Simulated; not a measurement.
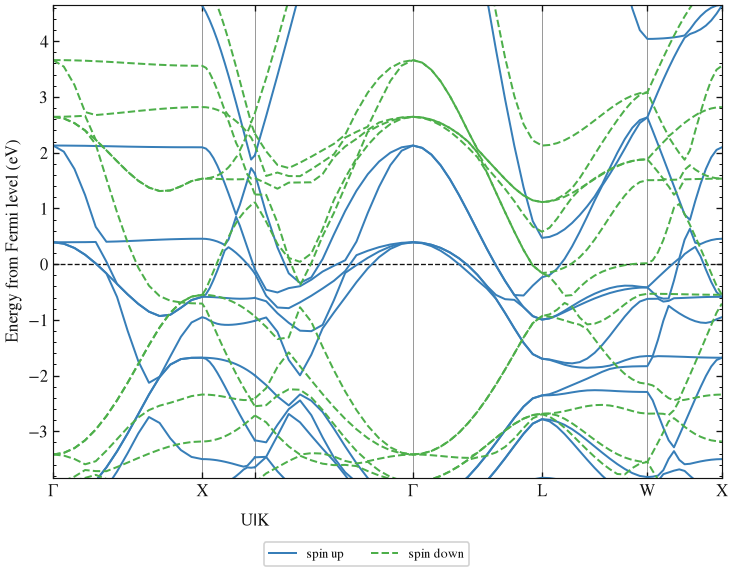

Band structure. Energies are counted from the Fermi level.

System: MnIr, space group Fm-3m (No. 225), 2 atoms in the cell.

```
Mn Ir
1.0
     0.00000    2.49675    2.49675
     2.49675    0.00000    2.49675
     2.49675    2.49675    0.00000
Mn Ir
1 1
Direct
  0.00000 0.00000 0.00000
  0.50000 0.50000 0.50000
```

Computed with an electronic-structure code: DFT PBE, scalar-relativistic, plane waves, PAW, spin-polarised, 20×20×20 k mesh, Gaussian smearing of 0.1 eV.

Is there a gap at the Fermi level?

Answer. A metal: 5 spin-up and 2 spin-down bands cross the Fermi level along this path.

Which levels at X lie nearest to the Fermi level?

Answer. At X the nearest levels lie 0.55 eV below and 0.46 eV above the Fermi level.

The structure is an invented one, so it need not be a known or stable phase. Spin-orbit coupling is left out, which matters for Ir.

Run time: the run behind this (2 atoms in its input, 2 SCF iterations) took 74 s of wall time on one thread of Intel Xeon at 2.7 GHz, with a peak memory of 0.54 GiB. The host was shared with other jobs. The program was a development build.
